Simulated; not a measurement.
# What BiSb (model cell, started as rocksalt type) distorts into, part 2 of 3

Which phase does BiSb (model cell, started as rocksalt type) fall into along its unstable mode, and how much energy does it gain?

DFT PBE, scalar-relativistic, plane waves, PAW.

So far, highest frequency on the path or at a solved wavevector (cm⁻¹): step 2 (response at finite wavevector) 126. Also lowest frequency on the path (cm⁻¹): step 2 -109.

The structure was built from a prototype and need not be the compound's stable phase.

### 6. Relaxing from the distorted cell

Starting from the lowest point found, all atoms and the cell are let go, so that strain and other modes of the same symmetry can join in.

Contents of input.yaml:

```yaml
crystal:
  lattice:
    - [0.0, 3.1979406162, 3.1979406162]
    - [3.1979406162, 0.0, 3.1979406162]
    - [3.1979406162, 3.1979406162, 0.0]
  atoms:
    - { symbol: Bi, position: [-0.0347121889, 0.0115707296, 0.0115707296] }
    - { symbol: Sb, position: [0.5595775881, 0.480140804, 0.480140804] }
kpoints:
  mp_grid: { grid: [12, 12, 12] }
hamiltonian:
  xc: pbe
scf:
  occupations: { method: methfessel_paxton, width: 0.15 }
output:
  forces: true
  stress: true
  eigenvalues: true
relax:
  adjacent_minimum: "off"
  f_tol: 0.002
  max_steps: 120
  cell: { stress_tol: 0.03 }
```

Run with:

```sh
> dft run input.yaml --threads 4 --pin off --max-ram 7168MiB --backend cpu --events-out ev --progress --plain --runs-dir out
```

Numbers of over 12 decimals in the logs are rounded to 6 here.

Log:

```text
[...]
Crystal: 2 atoms, lattice volume = 65.410 Å³
Basis set: ecut = 420 eV, 1243 PW (Γ), exchange–correlation on 64×64×64 points (8 copies of the dense FFT grid, shifted against one another)
Bands: 19, of which v1, the nominal top of the filled ones, is band 15 counted from 1 (14 counted from 0)
Symmetry: 6 space group operations
[...]
k-points: 189 of 1728 (time reversal used)
[...]
SCF iter   1: F=—  HF=-18881.018636 eV  |F-HF|=—  |Δ(HF+E_count)|=         —  Δρ=1.60e-3  dr2=1.83e-3  ethr=1.77e-3  ⟨swp⟩=5.7  Hψ=17842  notcnv=0
[...]
SCF iter   6: F=-18881.016702 eV  HF=-18881.016702 eV  |F-HF|=4.73e-10  |Δ(HF+E_count)|=   2.17e-8  S|Δr|=    0.00e0  Δρ=1.95e-6  dr2=2.15e-9  ethr=3.33e-10  ⟨swp⟩=6.3  Hψ=18378  notcnv=0
SCF 1 converged in 6 iterations: F = -18881.016702 eV  dr2 = 2.15e-9
[...]
relax step   1: F+E_penalty+E_count = -18881.01670203 eV  Δ(F+E_penalty+E_count) = +0.000e0 eV  max|allowed force component| = 1.286e-1 eV/Å  Δτ_max = 0.0000 Å  P = +1.899 GPa  Ω = 65.410 Å³  (6 SCF iters, dr2 threshold 1.00e-7 eV, accepted)
Crystal: 2 atoms, lattice volume = 68.909 Å³
Basis set: ecut = 420 eV, 1333 PW (Γ), exchange–correlation on 64×64×64 points (8 copies of the dense FFT grid, shifted against one another)
[...]
SCF iter   5: F=-18881.032649 eV  HF=-18881.032649 eV  |F-HF|=7.85e-9  |Δ(HF+E_count)|=   9.26e-7  S|Δr|=    0.00e0  Δρ=1.22e-5  dr2=6.96e-8  ethr=6.67e-10  ⟨swp⟩=7.3  Hψ=19217  notcnv=0
SCF 2 converged in 5 iterations: F = -18881.032649 eV  dr2 = 6.96e-8
relax step   2: F+E_penalty+E_count = -18881.03264880 eV  Δ(F+E_penalty+E_count) = -1.595e-2 eV  max|allowed force component| = 1.861e-1 eV/Å  Δτ_max = 0.0380 Å  P = -1.153 GPa  Ω = 68.909 Å³  energy of the carried Pulay correction = -6.704e-4 eV  (5 SCF iters, dr2 threshold 2.00e-7 eV, accepted)
Crystal: 2 atoms, lattice volume = 67.653 Å³
Basis set: ecut = 420 eV, 1321 PW (Γ), exchange–correlation on 64×64×64 points (8 copies of the dense FFT grid, shifted against one another)
[...]
SCF iter   5: F=-18881.047114 eV  HF=-18881.047114 eV  |F-HF|=5.92e-9  |Δ(HF+E_count)|=   8.69e-8  S|Δr|=    0.00e0  Δρ=7.32e-6  dr2=1.79e-8  ethr=6.67e-10  ⟨swp⟩=6.7  Hψ=18082  notcnv=0
SCF 3 converged in 5 iterations: F = -18881.047114 eV  dr2 = 1.79e-8
relax step   3: F+E_penalty+E_count = -18881.04711366 eV  Δ(F+E_penalty+E_count) = -1.446e-2 eV  max|allowed force component| = 6.271e-2 eV/Å  Δτ_max = 0.0216 Å  P = +0.065 GPa  Ω = 67.653 Å³  energy of the carried Pulay correction = -4.338e-4 eV  (5 SCF iters, dr2 threshold 2.00e-7 eV, accepted)
[...]
relax step   4: F+E_penalty+E_count = -18881.05021460 eV  Δ(F+E_penalty+E_count) = -3.101e-3 eV  max|allowed force component| = 1.720e-2 eV/Å  Δτ_max = 0.0127 Å  P = +0.310 GPa  Ω = 67.734 Å³  energy of the carried Pulay correction = -4.491e-4 eV  (4 SCF iters, dr2 threshold 2.00e-7 eV, accepted)
[...]
relax step   5: F+E_penalty+E_count = -18881.05239980 eV  Δ(F+E_penalty+E_count) = -2.185e-3 eV  max|allowed force component| = 1.480e-2 eV/Å  Δτ_max = 0.0145 Å  P = +0.230 GPa  Ω = 68.421 Å³  energy of the carried Pulay correction = -5.789e-4 eV  (4 SCF iters, dr2 threshold 2.00e-7 eV, accepted)
[...]
relax step   6: F+E_penalty+E_count = -18881.05274070 eV  Δ(F+E_penalty+E_count) = -3.409e-4 eV  max|allowed force component| = 3.352e-3 eV/Å  Δτ_max = 0.0019 Å  P = +0.048 GPa  Ω = 68.804 Å³  energy of the carried Pulay correction = -6.506e-4 eV  (4 SCF iters, dr2 threshold 2.00e-7 eV, accepted)
[...]
relax step   7: F+E_penalty+E_count = -18881.05273854 eV  Δ(F+E_penalty+E_count) = +2.160e-6 eV  max|allowed force component| = 1.624e-4 eV/Å  Δτ_max = 0.0002 Å  P = -0.002 GPa  Ω = 68.891 Å³  energy of the carried Pulay correction = -6.670e-4 eV  (3 SCF iters, dr2 threshold 9.15e-9 eV, accepted)
Basis set: ecut = 420 eV, 1321 PW (Γ), exchange–correlation on 64×60×60 points (8 copies of the dense FFT grid, shifted against one another)
[...]
SCF iter   6: F=-18881.053355 eV  HF=-18881.053355 eV  |F-HF|=2.18e-11  |Δ(HF+E_count)|=  4.87e-10  S|Δr|=    0.00e0  Δρ=1.25e-7  dr2=6.29e-12  ethr=1.00e-12  ⟨swp⟩=5.4  Hψ=19110  notcnv=0
SCF 8 converged in 6 iterations: F = -18881.053355 eV  dr2 = 6.29e-12
relax step   8: F+E_penalty+E_count = -18881.05335530 eV  Δ(F+E_penalty+E_count) = -6.168e-4 eV  max|allowed force component| = 1.134e-4 eV/Å  Δτ_max = 0.0000 Å  P = -0.002 GPa  Ω = 68.891 Å³  stress off target by 9.21e-3 GPa  SCF on the basis re-selected at this cell (its energy is not comparable with the rows above)  (6 SCF iters)
basis re-selected at this cell: Δ(F+E_penalty+E_count) = -6.168e-4 eV, ΔP = -0.000 GPa vs the last step (what re-selecting the basis moved, of the pressure what is left beyond the Pulay correction that the steps carried, after the strain that the cell walked since its last selection, with what the two solves' SCF thresholds leave and, on support functions, any second-order correction that the steps lacked; it is no measure of the basis error at this ecutwfc). The dense FFT grid was sized anew with the basis: this SCF ran on 32×30×30 points, the steps before it on 32×32×32, so part of this shift can come from that change (see relax.cell in the input reference). [rest of the remark cut]
SCF converged after 6 iterations
[...]
Free energy (F): -18881.053355 eV
[...]
Internal energy: -18881.054219 eV  (E = F + TS)
E sigma→0 (E₀):  -18881.053571 eV
Entropy (-TS):   0.000864 eV (0.432 meV/atom)
Fermi energy:    9.002214 eV
[...]
--- Forces (eV/Å), atoms counted from 1 ---
  atom   1  Bi    -0.00011345     0.00011345     0.00011345
  atom   2  Sb     0.00011338    -0.00011338    -0.00011338
  max |Σ_I F_I| component: 6.80e-8 eV/Å
--- Stress (GPa, compression-positive) ---
       -0.002175      -0.005693      -0.005693
       -0.005693      -0.002175       0.005693
       -0.005693       0.005693      -0.002175
  P = ⅓ Tr σ = -0.0022 GPa (-0.022 kbar)
--- Band table (eV; the first three rows and the last of 189) ---
  k-point 0: bands = [... 11 lower, 2.8448, 7.4368, 7.7532, 7.7532, 11.3385, 11.8662, 11.8662, 14.6173]
  k-point 1: bands = [... 11 lower, 2.6620, 7.4721, 7.7390, 7.7595, 11.2730, 11.6210, 11.7109, 14.2717]
  k-point 2: bands = [... 11 lower, 2.1718, 7.5043, 7.7055, 7.8417, 10.8717, 11.2035, 11.3132, 14.0272]
  k-point 188: bands = [... 11 lower, 0.1975, 8.2628, 8.2628, 8.3545, 9.6646, 9.6646, 10.0647, 15.9627]
--- Relaxed structure (7 steps of the walk, 7 accepted, 1 SCFs on fresh bases) ---
  F+E_penalty+E_count = -18881.05335530 eV   max|allowed force component| = 1.134e-4 eV/Å   (the final SCF, on the basis selected at the relaxed cell)
  cell:  # Å, volume = 68.8913 Å³
    - [-0.167139, 3.339384, 3.339384]
    - [3.172245, 1.3877787807814457e-17, 3.172245]
    - [3.172245, 3.172245, 1.3877787807814457e-17]
  atoms:
    - { symbol: Bi, position: [-0.038225, 0.012742, 0.012742] }
    - { symbol: Sb, position: [0.563090, 0.478970, 0.478970] }
```

It took 44 s on 4 threads of Arm Neoverse V2, shared host; peak memory 0.59 GiB; 2.9 min of CPU time.

The steps of the relaxation:

```csv
step,energy less that of the first step (eV),largest force component (eV/Å),pressure (GPa),volume (Å³)
1,0.0000,0.1286,1.90,65.41
2,-0.0159,0.1861,-1.15,68.91
3,-0.0304,0.0627,0.06,67.65
4,-0.0335,0.0172,0.31,67.73
5,-0.0357,0.0148,0.23,68.42
6,-0.0360,0.0034,0.05,68.80
7,-0.0360,0.0002,0.00,68.89
8*,-0.0367,0.0001,0.00,68.89
```

Relaxation steps marked * repeat the geometry before them on a plane-wave basis chosen anew for their cell, so energy and pressure can jump there.

Forces are held to the 6 operations that the run works with; a distortion that breaks them can't arise in this run.

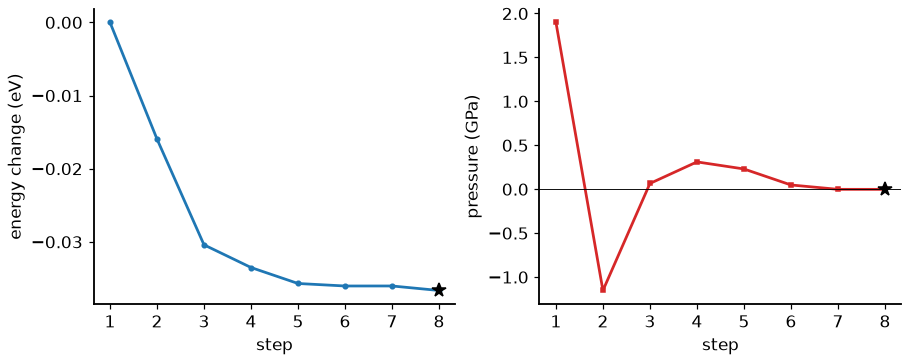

Energy and pressure along the relaxation. Stars mark steps on a basis chosen anew.

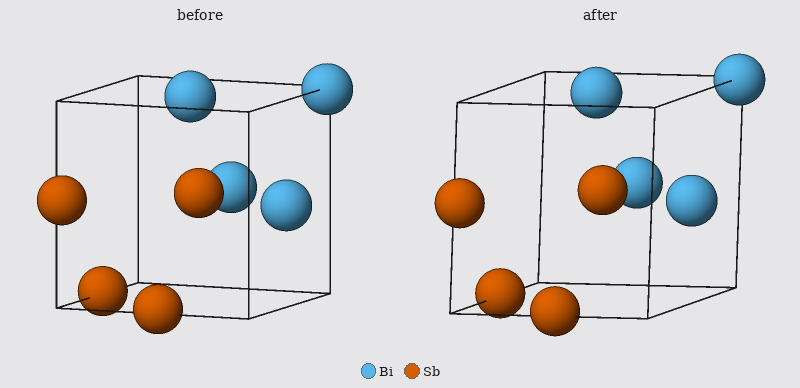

Before and after, at one scale.

```csv
"conventional cell, symmetrised",before,after,change
a (Å),4.523,4.486,-0.8 %
b (Å),4.523,4.486,-0.8 %
c (Å),11.078,11.857,+7.0 %
volume (Å³/atom),32.70,34.45,+5.3 %
```

The atoms that moved most (Å, as changes of fractional coordinates times the final cell):

```csv
atom,dx,dy,dz,length
Bi1,0.008,-0.008,-0.008,0.014
Sb2,-0.008,0.008,0.008,0.014
```

The relaxed structure:

```
Bi Sb
1.0
    -0.16714    3.33938    3.33938
     3.17225    0.00000    3.17225
     3.17225    3.17225    0.00000
Bi Sb
1 1
Cartesian
  0.0872 -0.0872 -0.0872
  2.9447 3.3998 3.3998
```

This step gave:

```yaml
pressure: -0.002175 GPa
volume_per_atom: 34.45 Å³
gap_on_the_k_mesh: 0.1200 eV
```

The distorted start has space group R3m; the relaxation ends in R3m.

### 7. The new phase in its own primitive cell

The relaxed structure is symmetrised, reduced to its primitive cell and relaxed tightly, as its phonons need.

input.yaml, the sections that differ from step 6:

```yaml
crystal:
  lattice:
    - [2.2431161515, 1.2950637139, 3.9524859114]
    - [-2.2431161515, 1.2950637139, 3.9524859114]
    - [0.0, -2.5901274278, 3.9524859114]
  atoms:
    - { symbol: Bi, position: [0.01274155, 0.01274155, 0.01274155] }
    - { symbol: Sb, position: [0.4789699836, 0.4789699836, 0.4789699836] }
kpoints:
  mp_grid: { grid: [9, 9, 9] }
relax:
  adjacent_minimum: "off"
  f_tol: 0.001
  max_steps: 60
  cell: { stress_tol: 0.01 }
# hamiltonian, scf, output: as in step 6
```

Log:

```text
[...]
Crystal: 2 atoms, lattice volume = 68.891 Å³
Basis set: ecut = 420 eV, 1321 PW (Γ), exchange–correlation on 64×64×64 points (8 copies of the dense FFT grid, shifted against one another)
Bands: 19, of which v1, the nominal top of the filled ones, is band 15 counted from 1 (14 counted from 0)
Symmetry: 6 space group operations
[...]
k-points: 85 of 729 (time reversal used)
[...]
k-point 84: bands = [... 11 lower, 0.2577, 6.7556, 7.8793, 8.5401, 9.8900, 10.1579, 11.5055, 15.5840]
--- Relaxed structure (5 steps of the walk, 5 accepted, 1 SCFs on fresh bases) ---
[...]
cell:  # Å, volume = 68.8358 Å³
    - [2.243896, 1.295514, 3.946554]
    - [-2.243896, 1.295514, 3.946554]
    - [0, -2.591028, 3.946554]
  atoms:
    - { symbol: Bi, position: [0.012721, 0.012721, 0.012721] }
    - { symbol: Sb, position: [0.478991, 0.478991, 0.478991] }
[key lines of the parts left out:]
SCF converged after 7 iterations
Free energy (F): -18881.059920 eV
Fermi energy:    8.972630 eV
P = ⅓ Tr σ = -0.0034 GPa (-0.034 kbar)
```

The job ended after 17 s (4 threads; peak memory 0.48 GiB; 64 s of CPU time).

The steps of the relaxation:

```csv
step,energy less that of the first step (eV),largest force component (eV/Å),pressure (GPa),volume (Å³)
1,0.0000,0.0056,-0.02,68.89
2,0.0000,0.0082,0.02,68.85
3,0.0000,0.0024,0.00,68.86
4,0.0000,0.0007,-0.01,68.86
5,0.0000,0.0005,0.00,68.84
6*,0.0000,0.0005,0.00,68.84
```

Relaxation steps marked * repeat the geometry before them on a plane-wave basis chosen anew for their cell, so energy and pressure can jump there.

The run keeps the 6 symmetry operations that it works with, so distortions that break them were not tested.

```csv
"conventional cell, symmetrised",before,after,change
a (Å),4.486,4.488,+0.0 %
b (Å),4.486,4.488,+0.0 %
c (Å),11.857,11.840,-0.2 %
volume (Å³/atom),34.45,34.42,-0.1 %
```

The relaxed structure:

```
Bi Sb
1.0
     2.24390    1.29551    3.94655
    -2.24390    1.29551    3.94655
     0.00000   -2.59103    3.94655
Bi Sb
1 1
Cartesian
  0.0000 0.0000 0.1506
  0.0000 0.0000 5.6711
```

This step gave:

```
pressure           : -0.003408 GPa
volume per atom    : 34.42 Å³
gap on the k-mesh  : 0.3001 eV
direct gap on mesh : 0.5881 eV
```

The largest force component left is 0.52 meV/Å and the pressure is -0.003 GPa, within the tolerances set. The cell now holds 34.42 Å³/atom.

(Continued in part 3 of 3.)

[Logs are printed without paths, hosts, clocks, repeated set-up lines and the standing remarks that a program may print on its own settings, such as how far it seeks lower states.]

[Hosts, paths, dates, database ids (printed as entryN), source tags and the programs' standing remarks are cut or masked in the printed files.]
